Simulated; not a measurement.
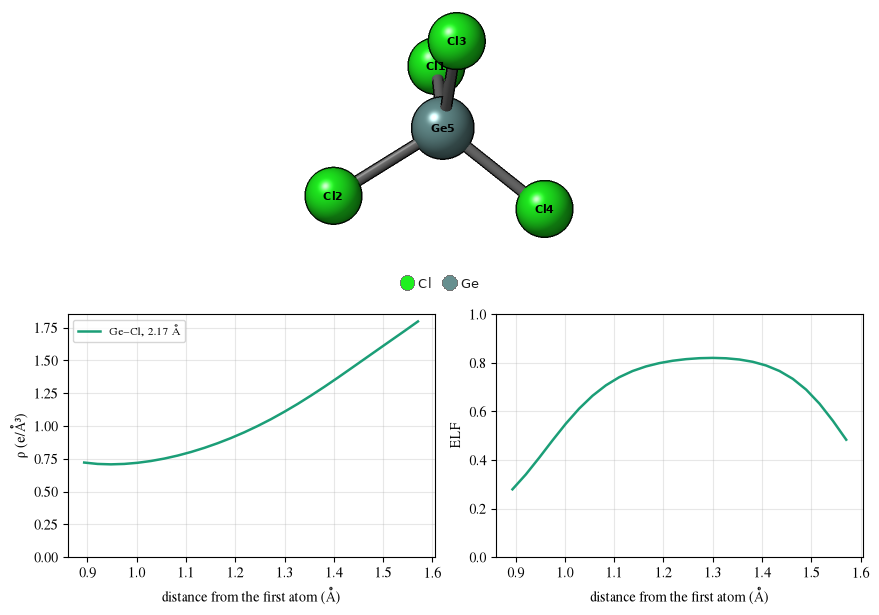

Figure. Cl4Ge. Total electron density and electron localisation function along straight lines between neighbouring atoms. The curves leave out the atomic cores. The structure is drawn too.

Geometry: BLYP-D3(BJ)/def2-SVP.

These are results of an electronic-structure code, isolated molecule in a Gaussian basis; Kohn-Sham density functional theory, functional PBE0, not measurements.

```xyz
5

Cl   -1.7695   -2.9647   -1.0004
Cl   -0.0303   -0.1102   -2.1592
Cl    1.1697   -1.8928    0.6513
Cl   -1.7976    0.0173    0.9030
Ge   -0.6069   -1.2376   -0.4013
```

> What can be read from the curves?

Ge–Cl (2.17 Å): ρ is about 0.77 e/Å³ halfway; the ELF peaks at about 0.80 in the valence shell of Cl, 0.9 Å from its nucleus, and is about 0.70 at the midpoint.

The run behind this (5 atoms in its input) took 14 s of wall time on 2 threads of Arm Neoverse V1. The host was shared, so the time is rough. The program was a development build.
